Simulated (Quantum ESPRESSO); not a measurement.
# 2H-WSSe, 1 layer, stepped through biaxial strain, part 2 of 7

Wanted: a table for 2H-WSSe, 1 layer against biaxial strain, and what can be fitted to it.

Quantum ESPRESSO 7.5; plane-wave DFT, PBE, GBRV ultrasoft pseudopotentials.

So far. Step 2 (Variable-cell relaxation of the reference):  The last row is no step: it is a fresh SCF in the final cell with a new plane-wave basis, -0 meV from the row before.

## (3) Relaxation with pw.x, -4 %

m0.relax.in reads:

```
&control
  prefix = 'm0.relax'
  outdir = './out'
  pseudo_dir = './pseudo'
  nstep = 40
  forc_conv_thr = 0.0003
  calculation = 'relax'
  tstress = .true.
/
&system
  ibrav = 0
  nat = 3
  ntyp = 3
  ecutwfc = 50
  ecutrho = 250
  occupations = 'smearing'
  smearing = 'fd'
  degauss = 0.002
/
&electrons
  conv_thr = 1e-09
  mixing_beta = 0.4
  electron_maxstep = 120
  mixing_mode = 'plain'
/
&ions
/
ATOMIC_SPECIES
  Se  78.9710  se_pbe_v1.uspp.F.UPF
  W   183.8400  w_pbe_v1.2.uspp.F.UPF
  S   32.0600  s_pbe_v1.4.uspp.F.UPF
CELL_PARAMETERS angstrom
  3.12089196000000 0.00000000000000 0.00000000000000
  -1.56044598048000 2.70277171968000 0.00000000000000
  0.00000000000000 0.00000000000000 18.60481280800000
ATOMIC_POSITIONS crystal
  Se  0.333333333300 0.666666666700 0.412920566000
  W   0.000000000000 0.000000000000 0.505096584000
  S   0.333333333300 0.666666666700 0.587804651600
K_POINTS automatic
  12 12 1 0 0 0
```

On the command line:

```sh
$ OMP_NUM_THREADS=1 mpirun -n 4 pw.x -nk 4 -in m0.relax.in > m0.relax.out
```

The program printed:

```text
[banner, memory and clock lines left out]
Program PWSCF v.7.5 starts
[citation notice left out]

[...]
Message from routine setup:
[...]
bravais-lattice index     =            0
     lattice parameter (alat)  =       5.8976  a.u.
     unit-cell volume          =    1059.0343 (a.u.)^3
     number of atoms/cell      =            3
     number of atomic types    =            3
     number of electrons       =        26.00
     number of Kohn-Sham states=           17
     kinetic-energy cutoff     =      50.0000  Ry
     charge density cutoff     =     250.0000  Ry
     scf convergence threshold =      1.0E-09
     mixing beta               =       0.4000
     number of iterations used =            8  plain     mixing
     energy convergence thresh.=      1.0E-04
     force convergence thresh. =      3.0E-04
     Exchange-correlation=  SLA  PW   PBX  PBC
                           (   1   4   3   4   0   0   0)
     nstep                     =           40

[...]
PseudoPot. # 1 for Se read from file:
     ./pseudo/se_pbe_v1.uspp.F.UPF
     Pseudo is Ultrasoft + core correction, Zval =  6.0
     Generated by new atomic code, or converted to UPF format
     Using radial grid of  877 points,  6 beta functions with:
                l(1) =   0
                l(2) =   0
                l(3) =   1
                l(4) =   1
                l(5) =   2
                l(6) =   2
     Q(r) pseudized with  8 coefficients,  rinner =    1.300   1.300   1.300
                                                       1.300   1.300

     PseudoPot. # 2 for W  read from file:
     ./pseudo/w_pbe_v1.2.uspp.F.UPF
     Pseudo is Ultrasoft + core correction, Zval = 14.0
     Generated by new atomic code, or converted to UPF format
     Using radial grid of  923 points,  8 beta functions with:
                l(1) =   0
                l(2) =   0
                l(3) =   0
                l(4) =   1
                l(5) =   1
                l(6) =   2
                l(7) =   2
                l(8) =   3
     Q(r) pseudized with  6 coefficients,  rinner =    1.350   1.350   1.350
                                                       1.350   1.350   1.350
                                                       1.350

     PseudoPot. # 3 for S  read from file:
     ./pseudo/s_pbe_v1.4.uspp.F.UPF
     Pseudo is Ultrasoft + core correction, Zval =  6.0
     Generated by new atomic code, or converted to UPF format
     Using radial grid of  907 points,  6 beta functions with:
                l(1) =   0
                l(2) =   0
                l(3) =   1
                l(4) =   1
                l(5) =   2
                l(6) =   2
     Q(r) pseudized with  8 coefficients,  rinner =    1.300   1.300   1.300
                                                       1.300   1.300

     atomic species   valence    mass     pseudopotential
     Se                6.00    78.97100     Se( 1.00)
     W                14.00   183.84000     W ( 1.00)
     S                 6.00    32.06000     S ( 1.00)

      6 Sym. Ops. (no inversion) found

[...]
number of k points=    19  Fermi-Dirac smearing, width (Ry)=  0.0020
[...]
Dense  grid:    70767 G-vectors     FFT dimensions: (  30,  30, 180)

     Smooth grid:    50553 G-vectors     FFT dimensions: (  27,  27, 160)

     Check: negative core charge=   -0.000001

     Initial potential from superposition of free atoms

     starting charge      25.8996, renormalised to      26.0000

     negative rho (up, down):  6.154E-02 0.000E+00
     Starting wfcs are   21 randomized atomic wfcs

     per-process dynamical memory:    66.1 Mb

     Self-consistent Calculation

     iteration #  1     ecut=    50.00 Ry     beta= 0.40
     Davidson diagonalization with overlap
     ethr =  1.00E-02,  avg # of iterations =  2.3

     Threshold (ethr) on eigenvalues was too large:
     Diagonalizing with lowered threshold

     Davidson diagonalization with overlap
     ethr =  3.98E-04,  avg # of iterations =  2.0

     negative rho (up, down):  6.298E-02 0.000E+00

     total energy              =    -226.95062049 Ry
     estimated scf accuracy    <       0.12235919 Ry

     iteration #  2     ecut=    50.00 Ry     beta= 0.40
[...]
negative rho (up, down):  6.337E-02 0.000E+00

[...]
total energy              =    -226.94553901 Ry
     estimated scf accuracy    <       0.19767892 Ry

     iteration #  3     ecut=    50.00 Ry     beta= 0.40
[...]
negative rho (up, down):  6.461E-02 0.000E+00

[...]
total energy              =    -226.97351744 Ry
     estimated scf accuracy    <       0.03083614 Ry

     iteration #  4     ecut=    50.00 Ry     beta= 0.40
[...]
negative rho (up, down):  6.512E-02 0.000E+00

[...]
total energy              =    -226.97640422 Ry
     estimated scf accuracy    <       0.00503718 Ry

     iteration #  5     ecut=    50.00 Ry     beta= 0.40
[...]
negative rho (up, down):  6.591E-02 0.000E+00

[...]
total energy              =    -226.97719312 Ry
     estimated scf accuracy    <       0.00068672 Ry

     iteration #  6     ecut=    50.00 Ry     beta= 0.40
[...]
negative rho (up, down):  6.598E-02 0.000E+00

[...]
total energy              =    -226.97726052 Ry
     estimated scf accuracy    <       0.00001761 Ry

[...]
iteration #  9     ecut=    50.00 Ry     beta= 0.40
[...]
negative rho (up, down):  6.588E-02 0.000E+00

[...]
total energy              =    -226.97728827 Ry
     estimated scf accuracy    <       0.00000014 Ry

     iteration # 10     ecut=    50.00 Ry     beta= 0.40
[...]
negative rho (up, down):  6.588E-02 0.000E+00

[...]
total energy              =    -226.97728833 Ry
     estimated scf accuracy    <       0.00000001 Ry

     iteration # 11     ecut=    50.00 Ry     beta= 0.40
[...]
negative rho (up, down):  6.587E-02 0.000E+00

[...]
total energy              =    -226.97728834 Ry
     estimated scf accuracy    <          1.1E-09 Ry

     iteration # 12     ecut=    50.00 Ry     beta= 0.40
[...]
negative rho (up, down):  6.594E-02 0.000E+00

     Forces acting on atoms (cartesian axes, Ry/au):

     atom    1 type  1   force =     0.00000000    0.00000000   -0.02262997
     atom    2 type  2   force =     0.00000000    0.00000000    0.00100182
     atom    3 type  3   force =     0.00000000    0.00000000    0.02162814

     Total force =     0.031319     Total SCF correction =     0.000086

     Computing stress (Cartesian axis) and pressure

     negative rho (up, down):  6.594E-02 0.000E+00
          total   stress  (Ry/bohr**3)                   (kbar)     P=       38.12
   0.00032584   0.00000000   0.00000000           47.93        0.00        0.00
   0.00000000   0.00032584  -0.00000000            0.00       47.93       -0.00
   0.00000000  -0.00000000   0.00012567            0.00       -0.00       18.49

     Energy error            =      2.3E-03 Ry
     Gradient error          =      2.3E-02 Ry/Bohr

     number of scf cycles    =   2
     number of bfgs steps    =   1

     energy             old  =    -226.9772883412 Ry
     energy             new  =    -226.9796219539 Ry

     CASE: energy            _new < energy            _old

     new trust radius        =       0.0429672010 bohr
     new conv_thr            =       0.0000000002 Ry

ATOMIC_POSITIONS (crystal)
Se               0.3333333333        0.6666666667        0.4106166869
W                0.0000000000        0.0000000000        0.5051209963
S                0.3333333333        0.6666666667        0.5900841183

[...]
NEW-OLD atomic charge density approx. for the potential

     Check: negative core charge=   -0.000001

     negative rho (up, down):  6.588E-02 0.000E+00

     per-process dynamical memory:    71.5 Mb

     Self-consistent Calculation

     iteration #  1     ecut=    50.00 Ry     beta= 0.40
     Davidson diagonalization with overlap
     ethr =  1.00E-06,  avg # of iterations =  7.1

     negative rho (up, down):  6.586E-02 0.000E+00

     total energy              =    -226.98066928 Ry
     estimated scf accuracy    <       0.00029343 Ry

[...]
iteration #  9     ecut=    50.00 Ry     beta= 0.40
[...]
negative rho (up, down):  6.586E-02 0.000E+00

[...]
End of self-consistent calculation

[...]
the Fermi energy is     1.6409 ev

!    total energy              =    -226.98076665 Ry
     estimated scf accuracy    <          2.1E-10 Ry
     smearing contrib. (-TS)   =      -0.00000000 Ry
     internal energy E=F+TS    =    -226.98076665 Ry

     The total energy is F=E-TS. E is the sum of the following terms:
     one-electron contribution =   -1001.67528288 Ry
     hartree contribution      =     501.81619439 Ry
     xc contribution           =     -79.57844289 Ry
     ewald contribution        =     352.45676474 Ry

     convergence has been achieved in   9 iterations

     negative rho (up, down):  6.586E-02 0.000E+00

     Forces acting on atoms (cartesian axes, Ry/au):

     atom    1 type  1   force =     0.00000000   -0.00000000   -0.00532166
     atom    2 type  2   force =     0.00000000    0.00000000    0.00016756
     atom    3 type  3   force =     0.00000000    0.00000000    0.00515410

     Total force =     0.007410     Total SCF correction =     0.000094

     Computing stress (Cartesian axis) and pressure

     negative rho (up, down):  6.586E-02 0.000E+00
          total   stress  (Ry/bohr**3)                   (kbar)     P=       29.55
   0.00028793   0.00000000   0.00000000           42.36        0.00        0.00
   0.00000000   0.00028793  -0.00000000            0.00       42.36       -0.00
   0.00000000  -0.00000000   0.00002685            0.00       -0.00        3.95

     Energy error            =      1.1E-03 Ry
     Gradient error          =      5.3E-03 Ry/Bohr

     number of scf cycles    =   3
     number of bfgs steps    =   2

     energy             old  =    -226.9796219539 Ry
     energy             new  =    -226.9807666454 Ry

     CASE: energy            _new < energy            _old

     new trust radius        =       0.0132742443 bohr
     new conv_thr            =       0.0000000001 Ry

ATOMIC_POSITIONS (crystal)
Se               0.3333333333        0.6666666667        0.4102391272
W                0.0000000000        0.0000000000        0.5051350539
S                0.3333333333        0.6666666667        0.5904476205

[...]
NEW-OLD atomic charge density approx. for the potential

     Check: negative core charge=   -0.000001

     negative rho (up, down):  6.584E-02 0.000E+00

     per-process dynamical memory:    71.5 Mb

     Self-consistent Calculation

     iteration #  1     ecut=    50.00 Ry     beta= 0.40
     Davidson diagonalization with overlap
     ethr =  1.00E-06,  avg # of iterations =  5.0

     negative rho (up, down):  6.583E-02 0.000E+00

     total energy              =    -226.98082612 Ry
     estimated scf accuracy    <       0.00002825 Ry

[...]
iteration #  9     ecut=    50.00 Ry     beta= 0.40
[...]
negative rho (up, down):  6.584E-02 0.000E+00

[...]
End of self-consistent calculation

          k = 0.0000 0.0000 0.0000 (  6355 PWs)   bands (ev):

   -73.2731 -37.5983 -37.3220 -37.3220 -14.5361 -13.0739  -6.0168  -2.1164
    -1.7666  -1.7666  -0.2494  -0.2494   0.0196   3.7958   3.7958   4.0975
     4.0975

          k = 0.0000 0.0962 0.0000 (  6379 PWs)   bands (ev):

   -73.2716 -37.5933 -37.3495 -37.3284 -14.4118 -13.0108  -5.8600  -2.3669
    -1.9617  -1.6729  -0.4221  -0.4202   0.0487   3.4831   3.7126   3.7873
     4.1648

[...]
the Fermi energy is     1.6174 ev

!    total energy              =    -226.98083747 Ry
     estimated scf accuracy    <          3.3E-11 Ry
     smearing contrib. (-TS)   =      -0.00000000 Ry
     internal energy E=F+TS    =    -226.98083747 Ry

     The total energy is F=E-TS. E is the sum of the following terms:
     one-electron contribution =    -999.81076772 Ry
     hartree contribution      =     500.88835478 Ry
     xc contribution           =     -79.56648666 Ry
     ewald contribution        =     351.50806213 Ry

     convergence has been achieved in   9 iterations

     negative rho (up, down):  6.584E-02 0.000E+00

     Forces acting on atoms (cartesian axes, Ry/au):

     atom    1 type  1   force =     0.00000000    0.00000000   -0.00023440
     atom    2 type  2   force =     0.00000000    0.00000000    0.00005388
     atom    3 type  3   force =     0.00000000    0.00000000    0.00018052

     Total force =     0.000301     Total SCF correction =     0.000015

     Computing stress (Cartesian axis) and pressure

     negative rho (up, down):  6.584E-02 0.000E+00
          total   stress  (Ry/bohr**3)                   (kbar)     P=       26.98
   0.00027671   0.00000000   0.00000000           40.71        0.00        0.00
   0.00000000   0.00027671   0.00000000            0.00       40.71        0.00
   0.00000000   0.00000000  -0.00000314            0.00        0.00       -0.46

     Energy error            =      7.1E-05 Ry
     Gradient error          =      2.3E-04 Ry/Bohr

     bfgs converged in   4 scf cycles and   3 bfgs steps
     (criteria: energy <  1.0E-04 Ry, force <  3.0E-04 Ry/Bohr)

     End of BFGS Geometry Optimization

     Final energy             =    -226.9808374735 Ry

     File ./out/m0.relax.bfgs deleted, as requested
Begin final coordinates

ATOMIC_POSITIONS (crystal)
Se               0.3333333333        0.6666666667        0.4102391272
W                0.0000000000        0.0000000000        0.5051350539
S                0.3333333333        0.6666666667        0.5904476205
End final coordinates

[...]
```

It took 78 s on 4 MPI ranks of Arm Neoverse V1, shared host; peak memory 0.8 GiB.

Step by step:

```csv
step,energy less that of the first step (eV),largest force (eV/Å)
1,0.0000,1.0043
2,-0.0317,0.5818
3,-0.0473,0.1368
4,-0.0483,0.0060
```

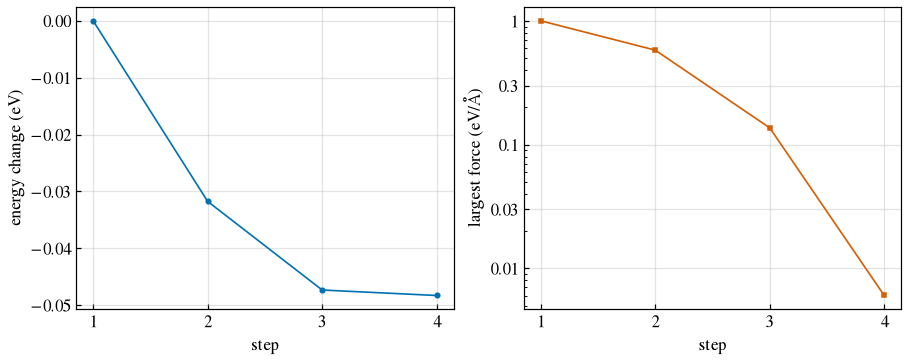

Energy and largest force along the relaxation.

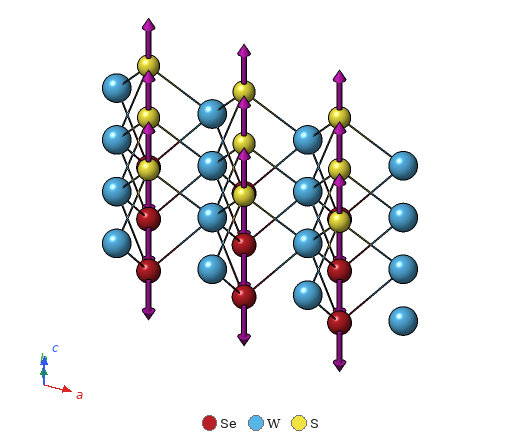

Displacements in the relaxation, exaggerated; the longest in the cell stands for 0.05 Å. Bonds to atoms that aren't drawn are left out. 3×3×1 cells are drawn. Some periodic images of atoms are drawn too.

The atoms that moved most (Å):

```
atom     dx     dy      dz  length
 Se1  0.000  0.000  -0.050   0.050
  S3  0.000  0.000   0.049   0.049
```

Final coordinates:

```
CELL_PARAMETERS angstrom
3.12089 0.00000 0.00000
-1.56045 2.70277 0.00000
0.00000 0.00000 18.60481
ATOMIC_POSITIONS crystal
Se 0.33333 0.66667 0.41024
W 0.00000 0.00000 0.50514
S 0.33333 0.66667 0.59045
```

The relaxation lowers the energy by 16 meV an atom.

This step gave:

- free energy: -3088.2316 eV
- Fermi energy: 1.617 eV

(Part 2 of 7 ends here.)

[Logs are printed without paths, hosts, clocks, repeated set-up lines and the standing remarks that a program may print on its own settings, such as how far it seeks lower states.]

[Hosts, paths, dates, database ids (printed as entryN), source tags and the programs' standing remarks are cut or masked in the printed files.]

[Maps of the electrostatic potential energy from the unnamed code leave out the sawtooth potential of an applied field or a dipole correction, so their vacuum need not be flat; planar profiles and work functions include it.]
